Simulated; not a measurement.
# CO2 (CO2-I): the structure under pressure

The task, for CO2 (CO2-I): follow the structure under pressure.

Program: an electronic-structure code. Level of theory: DFT PBE, scalar-relativistic, plane waves, PAW. These are calculated values, not measurements.

### Step 1. The system as given

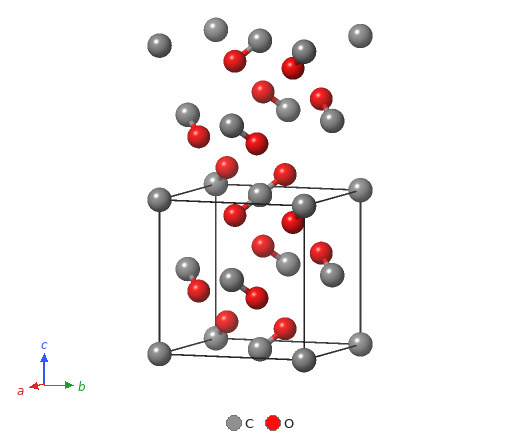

The starting structure, seen slightly off an axis (carbon grey, oxygen red). 1×1×2 cells are drawn. Atoms on the faces are drawn again on the opposite ones.

As a file:

```
C O
1.0
     5.30000    0.00000    0.00000
     0.00000    5.30000    0.00000
     0.00000    0.00000    5.30000
C O
4 8
Direct
  0.00000 0.00000 0.00000
  0.50000 0.00000 0.50000
  0.50000 0.50000 0.00000
  0.00000 0.50000 0.50000
  0.12500 0.12500 0.12500
  0.87500 0.87500 0.87500
  0.37500 0.87500 0.62500
  0.62500 0.12500 0.37500
  0.62500 0.37500 0.87500
  0.37500 0.62500 0.12500
  0.87500 0.62500 0.37500
  0.12500 0.37500 0.62500
```

### Step 2. Cell and atoms relaxed at 5 GPa

The input, input.yaml:

```yaml
crystal:
  lattice:
    - [5.3, 0.0, 0.0]
    - [0.0, 5.3, 0.0]
    - [0.0, 0.0, 5.3]
  atoms:
    - { symbol: C, position: [0.0, 0.0, 0.0] }
    - { symbol: C, position: [0.5, 0.0, 0.5] }
    - { symbol: C, position: [0.5, 0.5, 0.0] }
    - { symbol: C, position: [0.0, 0.5, 0.5] }
    - { symbol: O, position: [0.125, 0.125, 0.125] }
    - { symbol: O, position: [0.875, 0.875, 0.875] }
    - { symbol: O, position: [0.375, 0.875, 0.625] }
    - { symbol: O, position: [0.625, 0.125, 0.375] }
    - { symbol: O, position: [0.625, 0.375, 0.875] }
    - { symbol: O, position: [0.375, 0.625, 0.125] }
    - { symbol: O, position: [0.875, 0.625, 0.375] }
    - { symbol: O, position: [0.125, 0.375, 0.625] }
scf:
  occupations: { method: fixed }
output:
  forces: true
  stress: true
  eigenvalues: true
  write_density: true
  write_potential: true
  elf: true
  volumetric_format: npy
hamiltonian:
  xc: pbe
basis:
  ecutwfc: 600
kpoints:
  mp_grid: { grid: [4, 4, 4] }
relax:
  f_tol: 0.003
  max_steps: 60
  cell: { stress_tol: 0.03, p_target: 5 }
```

Command:

```sh
> dft run input.yaml --threads 3 --pin off --max-ram 8192MiB --backend cpu --events-out ev --progress --plain --runs-dir out
```

The program printed:

```text
Warning: RAYON_NUM_THREADS=3 ignored (pool sized by the plan → 3); use --threads N
Engine: dft, aarch64-unknown-linux-gnu
Pseudopotentials: kind: paw
Pseudopotential: C, paw, valence charge 4, recommended cutoff 420 eV (normal), C.paw
Pseudopotential: O, paw, valence charge 6, recommended cutoff 420 eV (normal), O.paw
Functional definition: PBE
  parameter kappa = 0.804
  parameter beta = 0.06672455060314922
  exchange = pbe_x(kappa = kappa, mu = beta*pi^2/3)
  correlation = pbe_c(beta = beta)
Crystal: 12 atoms, lattice volume = 148.877 Å³
Basis set: ecut = 600 eV, 4945 PW (Γ), exchange–correlation on 90×90×90 points (8 copies of the dense FFT grid, shifted against one another)
Bands: 44, of which v1, the nominal top of the filled ones, is band 32 counted from 1 (31 counted from 0)
Symmetry: 24 space group operations
Space group: Pa-3 (ITA 205), of the structure as read, at distance tolerance 5.3e-5 Å
k-points: 11 of 64
Non-local potential: C, projectors of the file, l = 0: 2, l = 1: 2, l = 2: 1
Non-local potential: O, projectors of the file, l = 0: 2, l = 1: 2, l = 2: 1
PAW form: soft (Blöchl's): semilocal exchange-correlation on the pseudo side does not see the compensation charge
PAW one-centre angular grid: C, 110 points (default); XC on 64 Gauss nodes
PAW one-centre angular grid: O, 110 points (default); XC on 64 Gauss nodes
Initial density: superposition of atomic densities (neutral atoms: chi_scale 0, normalization atom), corrected by the library's trained network
Initial wavefunctions: pseudopotential atomic-orbital guess
Functional: x = pbe(κ = 0.804, μ = 0.2195149727645171), c = pbe(β = 0.06672455060314922)
SCF iter   1: F=—  HF=-5539.045271 eV  |F-HF|=—  |Δ(HF+E_count)|=         —  Δρ=7.08e-3  dr2=5.27e-2  ethr=1.77e-3  ⟨swp⟩=4.8  Hψ=1887  notcnv=0  defer=94
preconditioner: auto → Resta (q_TF=auto, 2.370 Å⁻¹)  ε∞=3.1  [insulator: Δε(μ)=7.180 eV  Ē_g=16.609 eV  n_scr=26 (ndim 8)  ℏωp=24.3 eV  f_vac=0.094  ε∞_Penn≈3.1]
SCF iter   2: F=—  HF=-5539.040106 eV  |F-HF|=—  |Δ(HF+E_count)|=   5.16e-3  Δρ=2.49e-3  dr2=2.65e-3  ethr=8.24e-5  ⟨swp⟩=2.0  Hψ=908  notcnv=0  defer=102
SCF iter   3: F=—  HF=-5539.041403 eV  |F-HF|=—  |Δ(HF+E_count)|=   1.30e-3  Δρ=1.13e-3  dr2=5.47e-4  ethr=4.14e-6  ⟨swp⟩=2.5  Hψ=778  notcnv=0  defer=102
SCF iter   4: F=—  HF=-5539.042297 eV  |F-HF|=—  |Δ(HF+E_count)|=   8.94e-4  Δρ=3.62e-4  dr2=6.82e-5  ethr=8.55e-7  ⟨swp⟩=2.7  Hψ=763  notcnv=0  defer=102
SCF iter   5: F=—  HF=-5539.042341 eV  |F-HF|=—  |Δ(HF+E_count)|=   4.46e-5  Δρ=4.54e-5  dr2=2.48e-6  ethr=1.07e-7  ⟨swp⟩=2.5  Hψ=771  notcnv=0  defer=54
SCF iter   6: F=-5539.042346 eV  HF=-5539.042346 eV  |F-HF|=1.57e-7  |Δ(HF+E_count)|=   4.38e-6  Δρ=5.24e-6  dr2=6.39e-8  ethr=1.56e-10  ⟨swp⟩=14.8  Hψ=4172  notcnv=0
SCF 1 converged in 6 iterations: F = -5539.042346 eV  dr2 = 6.39e-8
relax step   1: F+E_penalty+E_count = -5539.04234583 eV  Δ(F+E_penalty+E_count) = +0.000e0 eV  max|allowed force component| = 1.204e0 eV/Å  Δτ_max = 0.0000 Å  P = +11.089 GPa  Ω = 148.877 Å³  (6 SCF iters, dr2 threshold 1.00e-7 eV, accepted)
Crystal: 12 atoms, lattice volume = 142.331 Å³
Basis set: ecut = 600 eV, 4729 PW (Γ), exchange–correlation on 90×90×90 points (8 copies of the dense FFT grid, shifted against one another)
Initial density: handed on by an earlier stage of this run
Initial wavefunctions: those handed on with the density
iter 1 solved again at ethr=5.67e-5 eV; its pass at ethr=3.10e-3 eV (dr2=3.63e-2 eV) is discarded
SCF iter   1: F=—  HF=-5538.992834 eV  |F-HF|=—  |Δ(HF+E_count)|=         —  Δρ=7.49e-3  dr2=3.60e-2  ethr=5.67e-5  ⟨swp⟩=1.7  Hψ=2086  notcnv=0  defer=91
preconditioner: auto → Resta (q_TF=auto, 2.388 Å⁻¹)  ε∞=3.3  [insulator: Δε(μ)=7.105 eV  Ē_g=16.386 eV  n_scr=26 (ndim 8)  ℏωp=24.9 eV  f_vac=0.069  ε∞_Penn≈3.3]
SCF iter   2: F=—  HF=-5538.985513 eV  |F-HF|=—  |Δ(HF+E_count)|=   7.32e-3  Δρ=3.58e-3  dr2=4.78e-3  ethr=5.62e-5  ⟨swp⟩=2.0  Hψ=730  notcnv=0  defer=102
SCF iter   3: F=—  HF=-5538.985267 eV  |F-HF|=—  |Δ(HF+E_count)|=   2.47e-4  Δρ=9.01e-4  dr2=8.21e-4  ethr=7.46e-6  ⟨swp⟩=2.0  Hψ=814  notcnv=0  defer=102
SCF iter   4: F=—  HF=-5538.985064 eV  |F-HF|=—  |Δ(HF+E_count)|=   2.02e-4  Δρ=2.87e-4  dr2=5.48e-5  ethr=1.28e-6  ⟨swp⟩=3.0  Hψ=957  notcnv=0  defer=102
SCF iter   5: F=-5538.985087 eV  HF=-5538.985086 eV  |F-HF|=1.40e-6  |Δ(HF+E_count)|=   2.17e-5  Δρ=3.40e-5  dr2=8.42e-7  ethr=1.87e-9  ⟨swp⟩=14.6  Hψ=4368  notcnv=0
SCF 2 converged in 5 iterations: F = -5538.985087 eV  dr2 = 8.42e-7
relax step   2: F+E_penalty+E_count = -5538.98508718 eV  Δ(F+E_penalty+E_count) = +5.726e-2 eV  max|allowed force component| = 9.129e-2 eV/Å  Δτ_max = 0.0340 Å  P = +6.395 GPa  Ω = 142.331 Å³  energy of the carried Pulay correction = +1.820e-3 eV  (5 SCF iters, dr2 threshold 1.20e-6 eV, accepted)
Crystal: 12 atoms, lattice volume = 146.459 Å³
iter 1 solved again at ethr=2.19e-5 eV; its pass at ethr=3.10e-3 eV (dr2=1.40e-2 eV) is discarded
SCF iter   1: F=—  HF=-5539.128107 eV  |F-HF|=—  |Δ(HF+E_count)|=         —  Δρ=3.49e-3  dr2=1.29e-2  ethr=2.19e-5  ⟨swp⟩=2.0  Hψ=2002  notcnv=0  defer=70
preconditioner: auto → Resta (q_TF=auto, 2.377 Å⁻¹)  ε∞=3.3  [insulator: Δε(μ)=7.025 eV  Ē_g=16.270 eV  n_scr=26 (ndim 8)  ℏωp=24.5 eV  f_vac=0.086  ε∞_Penn≈3.3]
SCF iter   2: F=—  HF=-5539.124593 eV  |F-HF|=—  |Δ(HF+E_count)|=   3.51e-3  Δρ=1.69e-3  dr2=2.09e-3  ethr=2.01e-5  ⟨swp⟩=2.0  Hψ=814  notcnv=0  defer=102
SCF iter   3: F=—  HF=-5539.124147 eV  |F-HF|=—  |Δ(HF+E_count)|=   4.46e-4  Δρ=5.99e-4  dr2=4.45e-4  ethr=3.27e-6  ⟨swp⟩=2.9  Hψ=748  notcnv=0  defer=102
SCF iter   4: F=—  HF=-5539.124024 eV  |F-HF|=—  |Δ(HF+E_count)|=   1.23e-4  Δρ=1.45e-4  dr2=1.65e-5  ethr=6.96e-7  ⟨swp⟩=2.1  Hψ=772  notcnv=0  defer=48
SCF iter   5: F=-5539.124044 eV  HF=-5539.124043 eV  |F-HF|=9.51e-7  |Δ(HF+E_count)|=   1.88e-5  Δρ=2.41e-5  dr2=3.97e-7  ethr=1.87e-9  ⟨swp⟩=14.7  Hψ=4226  notcnv=0
SCF 3 converged in 5 iterations: F = -5539.124044 eV  dr2 = 3.97e-7
relax step   3: F+E_penalty+E_count = -5539.12404405 eV  Δ(F+E_penalty+E_count) = -1.390e-1 eV  max|allowed force component| = 1.397e-2 eV/Å  Δτ_max = 0.0090 Å  P = +4.883 GPa  Ω = 146.459 Å³  energy of the carried Pulay correction = +6.618e-4 eV  (5 SCF iters, dr2 threshold 1.20e-6 eV, accepted)
Crystal: 12 atoms, lattice volume = 146.281 Å³
iter 1 solved again at ethr=8.02e-8 eV; its pass at ethr=3.10e-3 eV (dr2=5.13e-5 eV) is discarded
SCF iter   1: F=—  HF=-5539.118680 eV  |F-HF|=—  |Δ(HF+E_count)|=         —  Δρ=1.92e-4  dr2=3.81e-5  ethr=8.02e-8  ⟨swp⟩=3.0  Hψ=1799  notcnv=0  defer=48
preconditioner: auto → Resta (q_TF=auto, 2.377 Å⁻¹)  ε∞=3.3  [insulator: Δε(μ)=7.051 eV  Ē_g=16.291 eV  n_scr=26 (ndim 8)  ℏωp=24.6 eV  f_vac=0.081  ε∞_Penn≈3.3]
SCF iter   2: F=—  HF=-5539.118677 eV  |F-HF|=—  |Δ(HF+E_count)|=   3.01e-6  Δρ=8.56e-5  dr2=5.98e-6  ethr=5.96e-8  ⟨swp⟩=2.2  Hψ=775  notcnv=0  defer=48
SCF iter   3: F=—  HF=-5539.118585 eV  |F-HF|=—  |Δ(HF+E_count)|=   9.21e-5  Δρ=2.84e-5  dr2=9.75e-7  ethr=9.34e-9  ⟨swp⟩=2.5  Hψ=813  notcnv=0  defer=48
SCF iter   4: F=—  HF=-5539.118585 eV  |F-HF|=—  |Δ(HF+E_count)|=   2.15e-7  Δρ=8.24e-6  dr2=4.24e-8  ethr=1.52e-9  ⟨swp⟩=2.0  Hψ=757  notcnv=0  defer=48
SCF iter   5: F=-5539.118585 eV  HF=-5539.118585 eV  |F-HF|=1.19e-9  |Δ(HF+E_count)|=   1.92e-8  Δρ=1.04e-6  dr2=6.09e-10  ethr=5.32e-11  ⟨swp⟩=12.1  Hψ=3249  notcnv=0
SCF 4 converged in 5 iterations: F = -5539.118585 eV  dr2 = 6.09e-10
relax step   4: F+E_penalty+E_count = -5539.11858492 eV  Δ(F+E_penalty+E_count) = +5.459e-3 eV  max|allowed force component| = 8.245e-4 eV/Å  Δτ_max = 0.0002 Å  P = +4.994 GPa  Ω = 146.281 Å³  energy of the carried Pulay correction = +7.110e-4 eV  (5 SCF iters, dr2 threshold 3.40e-8 eV, accepted)
Initial wavefunctions: pseudopotential atomic-orbital guess (no wavefunctions were taken with the density)
iter 1 solved again at ethr=1.25e-7 eV; its pass at ethr=3.10e-3 eV (dr2=8.00e-5 eV) is discarded
SCF iter   1: F=—  HF=-5539.118065 eV  |F-HF|=—  |Δ(HF+E_count)|=         —  Δρ=2.74e-5  dr2=8.66e-8  ethr=1.25e-7  ⟨swp⟩=4.0  Hψ=3081  notcnv=0  defer=105
preconditioner: auto → Resta (q_TF=auto, 2.377 Å⁻¹)  ε∞=3.3  [insulator: Δε(μ)=7.050 eV  Ē_g=16.294 eV  n_scr=26 (ndim 8)  ℏωp=24.6 eV  f_vac=0.081  ε∞_Penn≈3.3]
SCF iter   2: F=—  HF=-5539.117981 eV  |F-HF|=—  |Δ(HF+E_count)|=   8.45e-5  Δρ=1.42e-5  dr2=2.33e-8  ethr=1.35e-10  ⟨swp⟩=2.9  Hψ=832  notcnv=0  defer=79
SCF iter   3: F=—  HF=-5539.117981 eV  |F-HF|=—  |Δ(HF+E_count)|=   1.15e-7  Δρ=5.71e-7  dr2=1.61e-10  ethr=3.64e-11  ⟨swp⟩=2.0  Hψ=784  notcnv=0  defer=79
SCF iter   4: F=-5539.117981 eV  HF=-5539.117981 eV  |F-HF|=9.09e-13  |Δ(HF+E_count)|=  6.37e-12  Δρ=1.53e-7  dr2=1.73e-11  ethr=1.00e-12  ⟨swp⟩=13.6  Hψ=3057  notcnv=0
SCF 5 converged in 4 iterations: F = -5539.117981 eV  dr2 = 1.73e-11
relax step   5: F+E_penalty+E_count = -5539.11798104 eV  Δ(F+E_penalty+E_count) = +6.039e-4 eV  max|allowed force component| = 6.082e-4 eV/Å  Δτ_max = 0.0000 Å  P = +4.989 GPa  Ω = 146.281 Å³  stress off target by 1.09e-2 GPa  SCF on the basis re-selected at this cell (its energy is not comparable with the rows above)  (4 SCF iters)
basis re-selected at this cell: Δ(F+E_penalty+E_count) = +6.039e-4 eV, ΔP = -0.005 GPa vs the last step (what re-selecting the basis moved, of the pressure what is left beyond the Pulay correction that the steps carried, after the strain that the cell walked since its last selection, with what the two solves' SCF thresholds leave and, on support functions, any second-order correction that the steps lacked; it is no measure of the basis error at this ecutwfc). This SCF's stress stands 1.09e-2 GPa from its target on what of the cell is left free (relax.cell.stress_tol is 3.00e-2 GPa) and its largest allowed force component is 6.08e-4 eV/Å (relax.f_tol is 3.00e-3 eV/Å): within both
SCF converged after 4 iterations
Free energy (F): -5539.117981 eV
Harris-Foulkes:  -5539.117981 eV  (|F-HF|=9.09e-13)
Internal energy: -5539.117981 eV  (E = F + TS)
E sigma→0 (E₀):  -5539.117981 eV
Fermi energy:    -0.548214 eV
--- Per-component energies (eV) ---
  E_band       = -506.415942
  E_kinetic    = 1745.614335
  E_local      = -4319.084894  (includes V_loc(G=0)·N_el)
  E_nonlocal   = 501.953997
  E_hartree    = 1425.716664
  E_xc         = -767.216819
  E_vxc        = -969.877973  (∫ρ·V_xc dr)
  E_paw        = -1664.646876  (= ΣΔE_a)
  E_vpaw       = -316.459666  (= ΣTr[D̂ρ^β])
  E_aug_tail   = 0.004962  (compensation charges beyond the density's cutoff)
  E_ewald      = -2461.459349
  E_smearing   = -0.000000  (= −TS)
  E_closure    = 0.000000  (closes the sum)
  Σ components = -5539.117981   (vs F -5539.117981, Δ=0.00e0)
--- Forces (eV/Å), atoms counted from 1 ---
  atom   1  C      0.00000000    -0.00000000     0.00000000
  atom   2  C      0.00000000     0.00000000     0.00000000
  atom   3  C      0.00000000     0.00000000     0.00000000
  atom   4  C      0.00000000    -0.00000000     0.00000000
  atom   5  O     -0.00060818    -0.00060818    -0.00060818
  atom   6  O      0.00060818     0.00060818     0.00060818
  atom   7  O      0.00060818     0.00060818    -0.00060818
  atom   8  O     -0.00060818    -0.00060818     0.00060818
  atom   9  O     -0.00060818     0.00060818     0.00060818
  atom  10  O      0.00060818    -0.00060818    -0.00060818
  atom  11  O      0.00060818    -0.00060818     0.00060818
  atom  12  O     -0.00060818     0.00060818    -0.00060818
  max |Σ_I F_I| component: 3.58e-18 eV/Å
--- Stress (GPa, compression-positive) ---
        4.989075      -0.000000       0.000000
       -0.000000       4.989075       0.000000
        0.000000       0.000000       4.989075
  P = ⅓ Tr σ = 4.9891 GPa (49.891 kbar)
--- Band table (eV; the first three rows and the last of 11) ---
  k-point 0: bands = ["-21.3885", "-20.9721", "-20.9721", "-20.9721", "-20.1288", "-20.1288", "-20.1288", "-20.0145", "-6.0907", "-6.0907", "-6.0907", "-5.7985", "-5.7985", "-5.7985", "-5.7240", "-4.7347", "-4.7347", "-4.5570", "-4.4313", "-4.4313", "-4.4313", "-3.7352", "-3.7352", "-3.7352", "-1.7168", "-1.7168", "-1.7168", "-0.8530", "-0.8530", "-0.8530", "-0.5482", "-0.5482", "6.5017", "7.2366", "7.2366", "7.2366", "7.6597", "7.6597", "8.4187", "8.4187", "8.4187", "10.8828", "10.8828", "10.8828"]
  k-point 1: bands = ["-21.3342", "-21.0418", "-20.9717", "-20.9717", "-20.1231", "-20.1211", "-20.1121", "-20.0313", "-6.2343", "-6.2311", "-6.1796", "-6.0430", "-5.5224", "-5.4608", "-5.4600", "-4.7937", "-4.7059", "-4.5347", "-4.5304", "-4.5081", "-4.3427", "-3.9500", "-3.8715", "-3.8265", "-1.5405", "-1.5322", "-1.5118", "-0.8993", "-0.8928", "-0.7783", "-0.7096", "-0.5696", "6.9218", "7.1649", "7.3513", "7.4467", "7.4515", "7.6917", "8.2083", "8.2860", "8.3136", "9.9267", "11.1596", "11.1647"]
  k-point 2: bands = ["-21.1953", "-21.1953", "-20.9713", "-20.9713", "-20.1158", "-20.1158", "-20.0718", "-20.0718", "-6.2817", "-6.2817", "-6.2333", "-6.2333", "-5.2137", "-5.2137", "-5.1061", "-5.1061", "-4.6842", "-4.6842", "-4.5048", "-4.5048", "-4.1770", "-4.1770", "-4.0258", "-4.0258", "-1.2696", "-1.2696", "-1.1191", "-1.1191", "-1.0031", "-1.0031", "-0.6483", "-0.6483", "7.1782", "7.1782", "7.5055", "7.5055", "7.8633", "7.8633", "8.1136", "8.1136", "8.3391", "8.3391", "11.4882", "11.4882"]
  k-point 10: bands = ["-21.0757", "-21.0757", "-21.0757", "-21.0757", "-20.1043", "-20.1043", "-20.1043", "-20.1043", "-5.9935", "-5.9935", "-5.9935", "-5.9935", "-5.8631", "-5.8631", "-5.8631", "-5.8631", "-4.0950", "-4.0950", "-4.0950", "-4.0950", "-4.0521", "-4.0521", "-4.0521", "-4.0521", "-1.0703", "-1.0703", "-1.0703", "-1.0703", "-1.0286", "-1.0286", "-1.0286", "-1.0286", "7.1399", "7.1399", "7.1399", "7.1399", "8.4011", "8.4011", "8.4011", "8.4011", "9.5958", "9.5958", "9.5958", "9.5958"]
--- Relaxed structure (4 steps of the walk, 4 accepted, 1 SCFs on fresh bases) ---
  F+E_penalty+E_count = -5539.11798104 eV   max|allowed force component| = 6.082e-4 eV/Å   (the final SCF, on the basis selected at the relaxed cell)
  cell:  # Å, volume = 146.2812 Å³
    - [5.269016107787367, -4.4938365369035494e-33, 0.0]
    - [-6.548161810916602e-33, 5.269016107787367, 0.0]
    - [1.0271626370065257e-33, 0.0, 5.269016107787367]
  atoms:
    - { symbol: C, position: [1.231660486825088e-19, -6.776263578034482e-20, -1.5001539493510155e-19] }
    - { symbol: C, position: [0.5, -6.776263578034482e-20, 0.5] }
    - { symbol: C, position: [0.5, 0.5, -1.5001539493510145e-19] }
    - { symbol: C, position: [1.2316604868251634e-19, 0.5, 0.5] }
    - { symbol: O, position: [0.12774849451152617, 0.12774849451152617, 0.12774849451152617] }
    - { symbol: O, position: [0.8722515054884741, 0.8722515054884741, 0.8722515054884741] }
    - { symbol: O, position: [0.37225150548847386, 0.8722515054884741, 0.6277484945115263] }
    - { symbol: O, position: [0.6277484945115263, 0.12774849451152617, 0.37225150548847386] }
    - { symbol: O, position: [0.6277484945115263, 0.37225150548847386, 0.8722515054884741] }
    - { symbol: O, position: [0.37225150548847386, 0.6277484945115263, 0.12774849451152617] }
    - { symbol: O, position: [0.8722515054884741, 0.6277484945115263, 0.37225150548847386] }
    - { symbol: O, position: [0.12774849451152617, 0.37225150548847386, 0.6277484945115263] }
```

Wall time 15 s (3 threads of Arm Neoverse V1, shared host); peak memory 0.56 GiB.

The steps of the relaxation:

| step | energy from step 1 (eV/cell) | largest force component (eV/Å) | pressure (GPa) | volume (Å³) |
| --- | --- | --- | --- | --- |
| 1 | 0.0000 | 1.2042 | 11.09 | 148.88 |
| 2 | 0.0573 | 0.0913 | 6.39 | 142.33 |
| 3 | -0.0817 | 0.0140 | 4.88 | 146.46 |
| 4 | -0.0762 | 0.0008 | 4.99 | 146.28 |
| 5 | -0.0756 | 0.0006 | 4.99 | 146.28 |

Step 1 is the start. Step 5 repeats the geometry before it on a plane-wave basis chosen anew for that cell, so its energy need not be comparable with the rows above.

«Before» is this run's own start.

|  | before | after | change |
| --- | --- | --- | --- |
| a (Å) | 5.300 | 5.269 | -0.6 % |
| b (Å) | 5.300 | 5.269 | -0.6 % |
| c (Å) | 5.300 | 5.269 | -0.6 % |
| volume (Å³/atom) | 12.41 | 12.19 | -1.7 % |
| shortest distance (Å) | 1.147 | 1.166 | +1.6 % |
| space group (0.01 Å) | Pa-3 | Pa-3 | same |

The run keeps the 24 symmetry operations of the start, so it could not have lowered the symmetry.

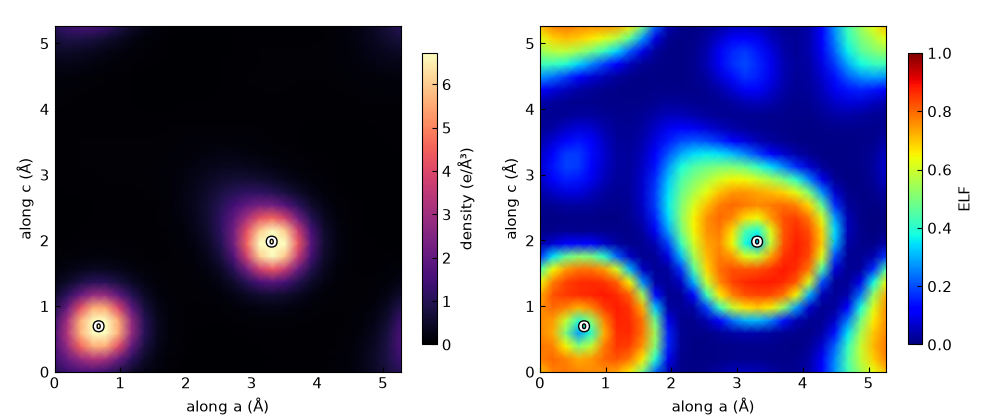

Density (left) and ELF (right) in a lattice plane of the grid's cell (edges 5.27 and 5.27 Å, at 0.128 of the third edge), which holds O. Only atoms in the plane are labelled; the density scale stops at 6.72 e/Å³. Both are smooth fields of the valence electrons: close to the nuclei they are not physical.

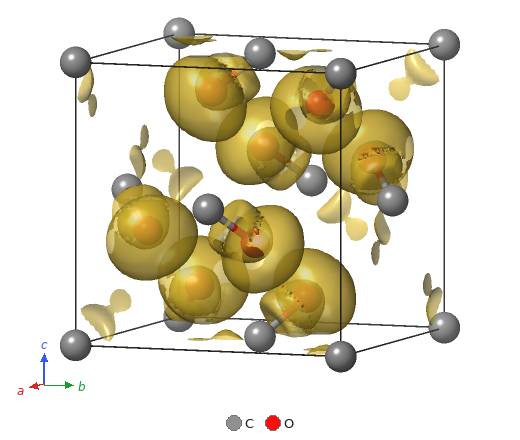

Surface of ELF = 0.76, drawn in one cell.

The highest ELF values outside the cores: 0.89 beside O, off the lines to its neighbours, 0.6 Å from O; 0.82 between the atoms, 0.6 Å from C; 0.82 on the C–O line, 0.6 Å from C.

(Continued in part 2 of 4.)
